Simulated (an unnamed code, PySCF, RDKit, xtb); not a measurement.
# TiHI3O: ranking a sample of isomers, part 2 of 2

Which of a sample of isomers of TiHI3O is the most stable in the gas at 298.15 K, and what are its properties? The sample is small against all isomers, and the most stable one of this formula need not be in it. One structure proposed beforehand is put among the starts (marked given), to see whether the search confirms or beats it.

xtb, the unnamed code and PySCF; isolated molecules.

### 11 c745ar at MP2/def2-TZVPP

input.yaml

```yaml
basis:
  gaussian: {orbitals: def2-TZVPP}
crystal:
  periodic: [false, false, false]
  atoms:
    - symbol: I
      position_ang: [2.238749, -1.447305, -0.149799]
    - symbol: I
      position_ang: [-1.610099, -1.261530, -1.704268]
    - symbol: I
      position_ang: [0.662510, 2.208624, -1.363727]
    - symbol: O
      position_ang: [-0.504013, 0.209544, 1.285210]
    - symbol: Ti
      position_ang: [0.119983, -0.038157, -0.288641]
    - symbol: H
      position_ang: [-0.865031, 0.264724, 2.175026]
correlation: {method: mp2, frozen_orbitals: {O: 1, H: 0, I: 4, Ti: 5}}
```

Command:

```
dft run input.yaml --threads 2 --pin off --max-ram 6090MiB --events-out events.jsonl --progress --plain --runs-dir runs
```

The program printed:

```text
Warning: RAYON_NUM_THREADS=2 ignored (pool sized by the plan → 2); use --threads N
Functional definition: HF
  name "HF"
  exchange = exact_x
  correlation = 0
2164 factors; integrals over basis functions are off by at most 8.8e-4 eV
mean field evaluation 1: about -49356.8450 eV, gradient 5.6e1 eV
mean field evaluation 2: about -49356.9543 eV, gradient 5.6e1 eV
mean field evaluation 4: about -49363.4471 eV, gradient 1.2e1 eV
mean field evaluation 8: about -49363.7232 eV, gradient 1.3e0 eV
mean field evaluation 16: about -49363.7370 eV, gradient 1.5e-6 eV
mean field -49363.73700456 eV, -1814.0838749749 hartree, gradient 1.9e-6 eV, S^2 0.000000; 0 other end points of the search recorded, 0 dependent functions left out
18 core orbitals not correlated: weight in the atoms' cores, before any rotation towards them, 1.000 or more for the frozen orbitals, at most 0.000 for the correlated occupied ones
reference -49363.73700456 eV, -1814.0838749749 hartree; 35, 35 occupied and 206, 206 virtual orbitals, 2164 factors
second order -59.73335328 eV of doubles, -0.00000000 eV of singles
Total energy: -49423.47035784 eV, -1816.2790352193 hartree
```

Wall time 21 s (2 threads of Arm Neoverse V2, shared host); peak memory 0.97 GiB.

### 12 c733 at CCSD(T)/def2-SVP

input.yaml

```yaml
crystal:
  periodic: [false, false, false]
  atoms:
    - {symbol: I, position_ang: [-1.674091, 1.566530, 1.247085]}
    - {symbol: I, position_ang: [-1.523410, -1.596667, -1.931283]}
    - {symbol: I, position_ang: [0.449105, 2.342607, -1.082335]}
    - {symbol: O, position_ang: [1.116743, -0.924936, 0.699226]}
    - {symbol: Ti, position_ang: [-0.161443, -0.198383, -0.223790]}
    - {symbol: H, position_ang: [1.835195, -1.253251, 1.244898]}
basis:
  gaussian:
    orbitals: def2-SVP
magnetization:
  spin_polarized: true
  initial_magnetization: 2
correlation:
  method: ccsd_t
  frozen_orbitals: {O: 1, H: 0, I: 4, Ti: 5}
scf:
  omitted_lower_state_checks: [cluster_reference]
```

Command:

```
dft run input.yaml --threads 2 --pin off --max-ram 6090MiB --events-out events.jsonl --progress --plain --runs-dir runs
```

The program printed, shortened:

```text
Warning: RAYON_NUM_THREADS=2 ignored (pool sized by the plan → 2); use --threads N
[... 2 set-up lines as earlier in the session ...]
[...]
1535 factors; integrals over basis functions are off by at most 7.5e-4 eV
[...]
mean field -49357.55634703 eV, -1813.8567399999 hartree, gradient 5.7e-6 eV, S^2 2.021011; 9 other end points of the search recorded, 0 dependent functions left out
18 core orbitals not correlated: weight in the atoms' cores, before any rotation towards them, 1.000 or more for the frozen orbitals, at most 0.000 for the correlated occupied ones
reference -49357.55634703 eV, -1813.8567399999 hartree; 36, 34 occupied and 74, 76 virtual orbitals, 1535 factors
second order -21.33951578 eV of doubles, -0.00000000 eV of singles
cycle   1  -21.43992305 eV  change   -1.0e-1 eV  update   1.8e-1
[...]
cycle  15  -22.25346789 eV  change   -7.2e-5 eV  update   5.6e-5
perturbative correction -0.77606035 eV, -0.0285196920 hartree
Total energy: -49380.58587527 eV, -1814.7030595530 hartree
Checks for a lower state left out: cluster_reference
```

Wall time 7.6 min (2 threads of Arm Neoverse V2, shared host); peak memory 2.9 GiB.

### 13 Putting it together

Energies in kcal/mol from c745ar; G adds the thermal terms to the CCSD(T)/def2-SVP + MP2/def2-TZVPP - MP2/def2-SVP energy. The columns left of the relaxed level are at the tight-binding geometries, except for labels with r, relaxed at the screening level.

```
 label                   SMILES     spin  r2SCAN-D4/def2-SVP  PBE0-D4/def2-SVP  HF/def2-SVP  MP2/def2-SVP  CCSD(T)/def2-SVP + MP2/def2-TZVPP - MP2/def2-SVP     G  share at equilibrium     T1
c745ar  [OH][Ti]([I])([I])[I] ‡  singlet                 0.0               0.0          0.0           0.0                                               0.0   0.0               100.0 %  0.020
  c733  [OH][Ti]([I])([I])[I] ‡  triplet                51.1              32.3        -14.3          54.8                                              41.8  39.7               < 0.1 %  0.017
```

‡ marks the bonded skeleton alone, with all bonds drawn single: no Lewis structure was assigned that passes a check against the bond lengths.

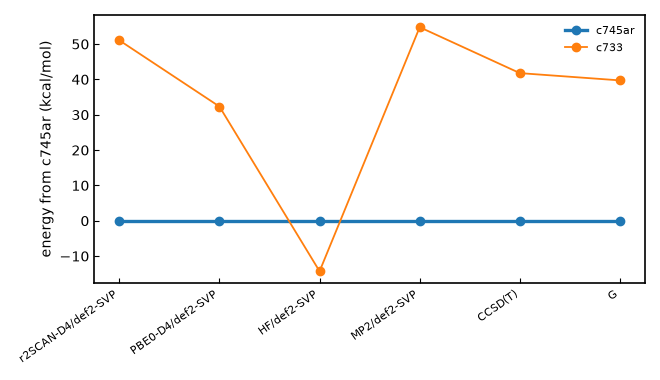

The finalists at each level, measured from c745ar.

Lowest found: c745ar, `[OH][Ti]([I])([I])[I]` ‡, a singlet. Bond lengths: I1–Ti5 2.548 Å, I2–Ti5 2.548 Å, I3–Ti5 2.549 Å, O4–Ti5 1.711 Å, O4–H6 0.962 Å. Angles: I1–Ti5–I2 109.2°, I1–Ti5–I3 109.5°, I1–Ti5–O4 109.5°, I2–Ti5–I3 109.5°, I2–Ti5–O4 109.4°, I3–Ti5–O4 109.8°, Ti5–O4–H6 174.9°.

```xyz
6

I     2.2387   -1.4473   -0.1498
I    -1.6101   -1.2615   -1.7043
I     0.6625    2.2086   -1.3637
O    -0.5040    0.2095    1.2852
Ti    0.1200   -0.0382   -0.2886
H    -0.8650    0.2647    2.1750
```

‡ marks the bonded skeleton alone, with all bonds drawn single: no Lewis structure was assigned that passes a check against the bond lengths.

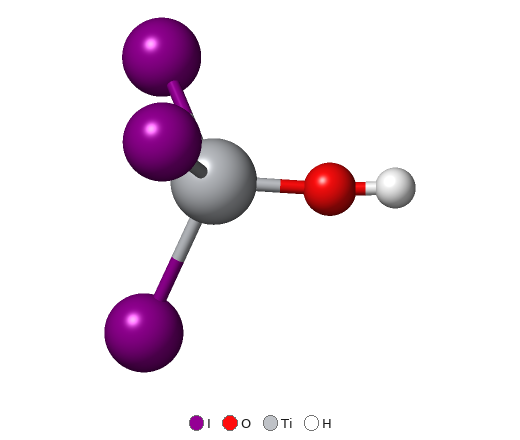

The lowest structure found, seen from a chosen angle (iodine purple, oxygen red, titanium light grey, hydrogen white).

### 14 Density, orbitals and dipole (PBE0/def2-SVPD)

input.yaml

```yaml
crystal:
  periodic: [false, false, false]
  atoms:
    - {symbol: I, position_ang: [2.238749, -1.447305, -0.149799]}
    - {symbol: I, position_ang: [-1.610099, -1.261530, -1.704268]}
    - {symbol: I, position_ang: [0.662510, 2.208624, -1.363727]}
    - {symbol: O, position_ang: [-0.504013, 0.209544, 1.285210]}
    - {symbol: Ti, position_ang: [0.119983, -0.038157, -0.288641]}
    - {symbol: H, position_ang: [-0.865031, 0.264724, 2.175026]}
basis:
  gaussian: {orbitals: def2-SVPD}
hamiltonian: {xc: pbe0}
output: {forces: true, orbitals: {seedname: orbitals}}
```

Command:

```
dft run input.yaml --threads 2 --pin off --max-ram 6090MiB --events-out events.jsonl --progress --plain --runs-dir runs
```

The program printed, shortened:

```text
Warning: RAYON_NUM_THREADS=2 ignored (pool sized by the plan → 2); use --threads N
[... 2 set-up lines as earlier in the session ...]
[...]
1984 factors; integrals over basis functions are off by at most 1.0e-3 eV
[...]
mean field -49476.61813441 eV, -1818.2321799833 hartree, gradient 3.1e-5 eV, S^2 0.000000; 0 other end points of the search recorded, 0 dependent functions left out
[...]
reference -49476.61819762 eV, -1818.2321823064 hartree; 53, 53 occupied and 117, 117 virtual orbitals, 1984 factors
Total energy: -49476.61819762 eV, -1818.2321823064 hartree
Atom 0 at     2.238749    -1.447305    -0.149799 Å, force     0.041360    -0.026510     0.006440 eV/Å
Atom 1 at    -1.610099    -1.261530    -1.704268 Å, force    -0.036248    -0.022756    -0.025063 eV/Å
Atom 2 at     0.662510     2.208624    -1.363727 Å, force     0.009109     0.046947    -0.017049 eV/Å
Atom 3 at    -0.504013     0.209544     1.285210 Å, force    -0.291269     0.085362     0.727284 eV/Å
Atom 4 at     0.119983    -0.038157    -0.288641 Å, force     0.190493    -0.077774    -0.480290 eV/Å
Atom 5 at    -0.865031     0.264724     2.175026 Å, force     0.086553    -0.005269    -0.211322 eV/Å
Dipole moment:    -0.198057     0.047295     0.492004 e Å
```

Wall time 15 s (2 threads of Arm Neoverse V2, shared host); peak memory 0.7 GiB.

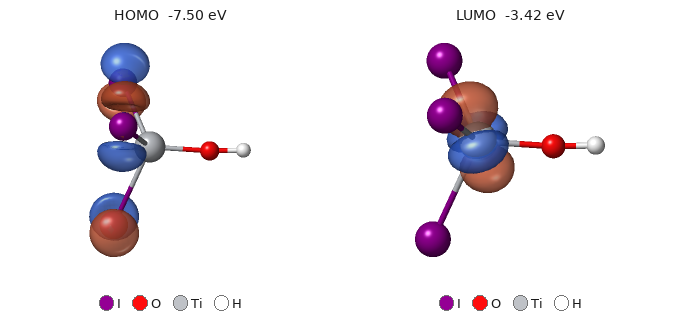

Frontier orbitals of this run, surfaces at ±0.2 Å^-3/2.

### 15 Electronic excitations (TD-PBE0/def2-SVPD)

An in-house driver calls PySCF's response routines at TD-PBE0/def2-SVPD; it has no typed input.

The program printed:

```text
coarse grid: 39184 points
cycle   1  E = -1813.5519203519  dE = -9.071e+01  |g| = 5.144e+00  |ddm| = 1.747e+01
cycle   2  E = -1792.3190251520  dE =  2.123e+01  |g| = 9.054e+00  |ddm| = 2.085e+01
cycle   3  E = -1801.3961817563  dE = -9.077e+00  |g| = 4.548e+00  |ddm| = 2.541e+01
cycle   4  E = -1797.4619316376  dE =  3.934e+00  |g| = 8.565e+00  |ddm| = 2.548e+01
cycle   5  E = -1801.0380265695  dE = -3.576e+00  |g| = 7.872e+00  |ddm| = 1.390e+00
cycle   6  E = -1797.3776105810  dE =  3.660e+00  |g| = 8.554e+00  |ddm| = 1.438e+00
cycle   7  E = -1797.8415896751  dE = -4.640e-01  |g| = 8.494e+00  |ddm| = 5.064e-01
cycle   8  E = -1799.0057333620  dE = -1.164e+00  |g| = 8.304e+00  |ddm| = 6.752e-01
cycle   9  E = -1801.5494656880  dE = -2.544e+00  |g| = 7.756e+00  |ddm| = 2.245e+00
cycle  10  E = -1795.5504389902  dE =  5.999e+00  |g| = 8.818e+00  |ddm| = 4.168e+00
cycle  11  E = -1799.1354082352  dE = -3.585e+00  |g| = 8.213e+00  |ddm| = 1.599e+00
cycle  12  E = -1742.3695437214  dE =  5.677e+01  |g| = 8.844e+00  |ddm| = 3.061e+01
cycle  13  E = -1791.9866121672  dE = -4.962e+01  |g| = 8.104e+00  |ddm| = 3.058e+01
cycle  14  E = -1807.3016134093  dE = -1.532e+01  |g| = 6.066e+00  |ddm| = 8.156e+00
cycle  15  E = -1815.5884628175  dE = -8.287e+00  |g| = 3.010e+00  |ddm| = 5.978e+00
cycle  16  E = -1811.0739065552  dE =  4.515e+00  |g| = 3.942e+00  |ddm| = 6.525e+00
cycle  17  E = -1817.6376912016  dE = -6.564e+00  |g| = 1.285e+00  |ddm| = 5.309e+00
cycle  18  E = -1817.1908890749  dE =  4.468e-01  |g| = 2.317e+00  |ddm| = 2.643e+00
cycle  19  E = -1818.2152065330  dE = -1.024e+00  |g| = 2.111e-01  |ddm| = 1.372e+00
cycle  20  E = -1818.2261070240  dE = -1.090e-02  |g| = 1.412e-01  |ddm| = 5.589e-01
cycle  21  E = -1818.2319673271  dE = -5.860e-03  |g| = 3.451e-02  |ddm| = 2.347e-01
cycle  22  E = -1818.2323172124  dE = -3.499e-04  |g| = 1.199e-02  |ddm| = 6.305e-02
cycle  23  E = -1818.2323546389  dE = -3.743e-05  |g| = 5.767e-03  |ddm| = 1.672e-02
cycle  24  E = -1818.2323636775  dE = -9.039e-06  |g| = 2.628e-03  |ddm| = 7.201e-03
final grid: 71968 points
cycle  25  E = -1818.2321848822  dE =  2.963e-05  |g| = 1.100e-02  |ddm| = 1.219e-02
cycle  26  E = -1818.2315716207  dE =  6.133e-04  |g| = 4.893e-02  |ddm| = 5.489e-02
cycle  27  E = -1818.2322161554  dE = -6.445e-04  |g| = 1.126e-03  |ddm| = 4.585e-02
cycle  28  E = -1818.2322164927  dE = -3.373e-07  |g| = 2.369e-04  |ddm| = 1.066e-03
cycle  29  E = -1818.2322165042  dE = -1.149e-08  |g| = 7.411e-05  |ddm| = 2.125e-04
cycle  30  E = -1818.2322165061  dE = -1.971e-09  |g| = 2.270e-05  |ddm| = 1.314e-04
cycle  31  E = -1818.2322165063  dE = -1.805e-10  |g| = 1.442e-05  |ddm| = 4.548e-05
converged SCF energy = -1818.2322165063

Static polarisability (au): isotropic 156.709, principal 120.587 174.674 174.866

Singlet excitations
state   eV       nm        f      main configurations
  1   2.9457    420.9   0.00685   H->L 0.68, H-2->L 0.17, H-1->L+1 0.13
  2   2.9573    419.2   0.00652   H->L+1 0.66, H-1->L 0.18, H-2->L+1 0.14
  3   3.0261    409.7   0.00002   H-1->L+1 0.53, H-2->L 0.46
  4   3.1125    398.3   0.00069   H-1->L 0.54, H-2->L+1 0.45
  5   3.1798    389.9   0.03174   H-2->L 0.33, H-1->L+1 0.31, H->L 0.26
  6   3.1850    389.3   0.03257   H-2->L+1 0.37, H->L+1 0.27, H-1->L 0.24
  7   3.5860    345.7   0.00000   H-4->L 0.34, H-5->L+1 0.24, H->L+2 0.20
  8   3.6472    339.9   0.00067   H-3->L 0.47, H->L+3 0.17, H-4->L+1 0.12

Triplet excitations (Tamm-Dancoff, eV): 2.6384 2.6463 2.8771
```

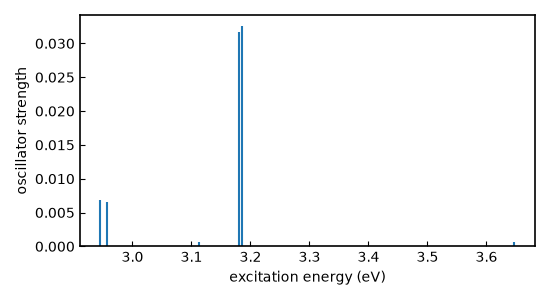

Vertical excitations as sticks.

The roots found:

```
excited state  energy (eV)  strength
            1        2.946    0.0069
            2        2.957    0.0065
            3        3.026    0.0000
            4        3.112    0.0007
            5        3.180    0.0317
            6        3.185    0.0326
            7        3.586    0.0000
            8        3.647    0.0007
```

### 16 The cation at the same geometry (PBE0/def2-SVPD)

Edit input.yaml of step 14 so:

```diff
@@ -11,3 +11,4 @@
   gaussian: {orbitals: def2-SVPD}
-hamiltonian: {xc: pbe0}
-output: {forces: true, orbitals: {seedname: orbitals}}
+hamiltonian: {xc: {name: PBE0}}
+total_charge: 1
+magnetization: {spin_polarized: true, initial_magnetization: 1}
```

Command:

```
dft run input.yaml --threads 2 --pin off --max-ram 6090MiB --events-out events.jsonl --progress --plain --runs-dir runs
```

The program printed:

```text
Warning: RAYON_NUM_THREADS=2 ignored (pool sized by the plan → 2); use --threads N
[... 2 set-up lines as earlier in the session ...]
  parameter a = 0.25
  parameter kappa = 0.804
  parameter beta = 0.06672455060314922
  exchange = (1 - a)*pbe_x(kappa = kappa, mu = beta*pi^2/3) + a*exact_x
  correlation = pbe_c(beta = beta)
1984 factors; integrals over basis functions are off by at most 1.0e-3 eV
mean field evaluation 1: about -49451.4650 eV, gradient 6.2e1 eV
mean field evaluation 2: about -49272.9841 eV, gradient 1.5e2 eV
mean field evaluation 4: about -49464.5582 eV, gradient 2.5e1 eV
mean field evaluation 8: about -49467.4357 eV, gradient 5.4e-1 eV
mean field evaluation 16: about -49467.5182 eV, gradient 9.6e-3 eV
mean field evaluation 32: about -49467.5183 eV, gradient 4.0e-5 eV
mean field evaluation 64: about -49467.4886 eV, gradient 7.6e-1 eV
mean field -49467.51825171 eV, -1817.8977654620 hartree, gradient 1.1e-5 eV, S^2 0.792269; 8 other end points of the search recorded, 0 dependent functions left out
reference -49467.51832279 eV, -1817.8977680745 hartree; 53, 52 occupied and 117, 118 virtual orbitals, 1984 factors
Total energy: -49467.51832279 eV, -1817.8977680745 hartree
```

It took 60 s on 2 threads of Arm Neoverse V2, shared host; peak memory 1 GiB.

Difference from the parent: 9.10 eV.

### 17 The anion at the same geometry (PBE0/def2-SVPD)

Edit input.yaml of step 16 so:

```diff
@@ -1 +1,3 @@
+basis:
+  gaussian: {orbitals: def2-SVPD}
 crystal:
@@ -9,6 +11,5 @@
     - {symbol: H, position_ang: [-0.865031, 0.264724, 2.175026]}
-basis:
-  gaussian: {orbitals: def2-SVPD}
+total_charge: -1
+magnetization: {spin_polarized: true, initial_magnetization: 1}
 hamiltonian: {xc: {name: PBE0}}
-total_charge: 1
-magnetization: {spin_polarized: true, initial_magnetization: 1}
+scf: {lower_state_search: "off"}
```

Command:

```
dft run input.yaml --threads 2 --pin off --max-ram 6090MiB --events-out events.jsonl --progress --plain --runs-dir runs
```

The program printed, shortened:

```text
Warning: RAYON_NUM_THREADS=2 ignored (pool sized by the plan → 2); use --threads N
[... 2 set-up lines as earlier in the session ...]
[...]
1984 factors; integrals over basis functions are off by at most 1.0e-3 eV
[...]
mean field -49479.05715980 eV, -1818.3218125130 hartree, gradient 4.6e-6 eV, S^2 0.754618; 0 other end points of the search recorded, 0 dependent functions left out
reference -49479.05720654 eV, -1818.3218142309 hartree; 54, 53 occupied and 116, 117 virtual orbitals, 1984 factors
Total energy: -49479.05720654 eV, -1818.3218142309 hartree
Checks for a lower state left out: stability, starts, cluster_reference, orbital_swaps, neighbouring_geometries, increment
```

Wall time 29 s (2 threads of Arm Neoverse V2, shared host); peak memory 0.98 GiB.

Parent less the species with the added electron: 2.44 eV.

### 18 The triplet at the same geometry (PBE0/def2-SVPD)

Edit input.yaml of step 17 so:

```diff
@@ -1,3 +1 @@
-basis:
-  gaussian: {orbitals: def2-SVPD}
 crystal:
@@ -11,5 +9,9 @@
     - {symbol: H, position_ang: [-0.865031, 0.264724, 2.175026]}
-total_charge: -1
-magnetization: {spin_polarized: true, initial_magnetization: 1}
-hamiltonian: {xc: {name: PBE0}}
-scf: {lower_state_search: "off"}
+basis:
+  gaussian:
+    orbitals: def2-SVPD
+hamiltonian:
+  xc: pbe0
+magnetization:
+  spin_polarized: true
+  initial_magnetization: 2
```

Command:

```
dft run input.yaml --threads 2 --pin off --max-ram 6090MiB --events-out events.jsonl --progress --plain --runs-dir runs
```

The program printed, shortened:

```text
Warning: RAYON_NUM_THREADS=2 ignored (pool sized by the plan → 2); use --threads N
[... 7 set-up lines as earlier in the session ...]
1984 factors; integrals over basis functions are off by at most 1.0e-3 eV
mean field evaluation 1: about -49466.9779 eV, gradient 4.3e1 eV
mean field evaluation 2: about -49419.1321 eV, gradient 1.0e2 eV
mean field evaluation 4: about -49472.9258 eV, gradient 1.6e1 eV
mean field evaluation 8: about -49474.4008 eV, gradient 7.2e-1 eV
mean field evaluation 16: about -49474.4199 eV, gradient 1.5e-2 eV
mean field evaluation 32: about -49474.4199 eV, gradient 1.2e-4 eV
mean field evaluation 64: about -49474.4196 eV, gradient 8.4e-2 eV
mean field -49474.41989783 eV, -1818.1513962790 hartree, gradient 5.4e-6 eV, S^2 2.008033; 8 other end points of the search recorded, 0 dependent functions left out
reference -49474.41995759 eV, -1818.1513984750 hartree; 54, 52 occupied and 116, 118 virtual orbitals, 1984 factors
Total energy: -49474.41995759 eV, -1818.1513984750 hartree
```

Run time: 1.9 min. Hardware: 2 threads of Arm Neoverse V2, shared host; peak memory 1.2 GiB.

It lies 2.20 eV above the singlet.

### 19 Results

What follows sums up all 2 parts.

| quantity | value |
| --- | --- |
| lowest structure found | [OH][Ti]([I])([I])[I] ‡, singlet |
| next finalist | [OH][Ti]([I])([I])[I] ‡, triplet, 39.7 kcal/mol higher in G |
| share at equilibrium, among the finalists | 100.0 % |
| funnel | 8 starts, 4 minima at GFN2-xTB from these starts (6 with those found later), 5 screening runs, 1 rescued, 3 relaxed, 2 ranked |
| dipole moment (PBE0/def2-SVPD) | 2.56 D |
| HOMO energy (PBE0/def2-SVPD) | -7.50 eV |
| LUMO energy (PBE0/def2-SVPD) | -3.42 eV |
| HOMO–LUMO gap (PBE0/def2-SVPD) | 4.08 eV |
| lowest excitation (TD-PBE0/def2-SVPD) | 2.95 eV (f = 0.007) |
| strongest of the states computed, same level | 3.19 eV (f = 0.033) |
| lowest triplet excitation, same level, Tamm-Dancoff | 2.64 eV |
| vertical ionisation energy | 9.10 eV |
| vertical electron affinity | 2.44 eV |
| vertical triplet less singlet | +2.20 eV |

The lowest structure found is `[OH][Ti]([I])([I])[I]` ‡. The margin of 39.7 kcal/mol over the next finalist is beyond the usual error of the last level; it says nothing of structures that weren't ranked. r2SCAN-D4/def2-SVP, PBE0-D4/def2-SVP and MP2/def2-SVP already put its bonding pattern lowest among the structures in one piece; HF/def2-SVP favours the triplet [OH][Ti]([I])([I])[I] ‡. A large T1 diagnostic among the finalists warns that one reference determinant may not suffice. It concerns: the winner. Spin-orbit coupling, which matters for elements this heavy, is left out. The structure proposed beforehand is the winner. Lowest found is not proven lowest: the search is finite, and each finalist counts with one conformer. Only 1 drawn pattern was tried, so whole families of isomers are missing, and the result ranks this sample alone.

‡ marks the bonded skeleton alone, with all bonds drawn single: no Lewis structure was assigned that passes a check against the bond lengths.
